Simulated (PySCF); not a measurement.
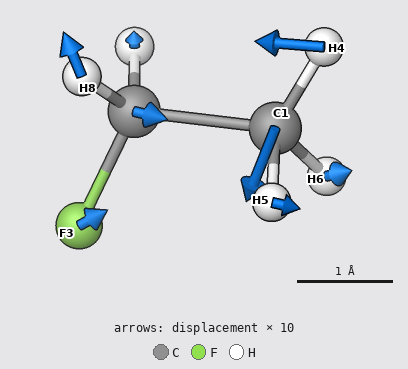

This is a relaxation of C₂H₅F. The starting structure is drawn; blue arrows show the displacements, 10 times their true length. The two geometries are superimposed by the best rigid fit.

A ball-and-stick model, seen from a free direction.

The start comes from MMFF94s. Its atoms were then displaced at random by about 0.03 Å.

These are results of PySCF 2.14.0, density-fitted response routines, PBE0-D3(BJ)/def2-SVP geometry optimisation, gas phase, not measurements. 

What happened in the run?

The energy falls by 0.347 eV in 8 geometry steps. The atom that moves furthest after the best rigid fit is a C atom (0.096 Å). Largest moves by element: C 0.096 Å, H 0.077 Å, F 0.037 Å. Near-neighbour distances that change, for instance: C–C 1.580 → 1.507 Å, C–H 1.042 → 1.101 Å, C–H 1.158 → 1.100 Å, C–H 1.060 → 1.104 Å. Bond angles that change, for instance: C–C–H 117.7° → 110.5°, C–C–H 103.9° → 110.7°, C–C–H 106.0° → 110.7°. The run took 9.2 s on 1 thread of Arm Neoverse V1, with other jobs on the host.
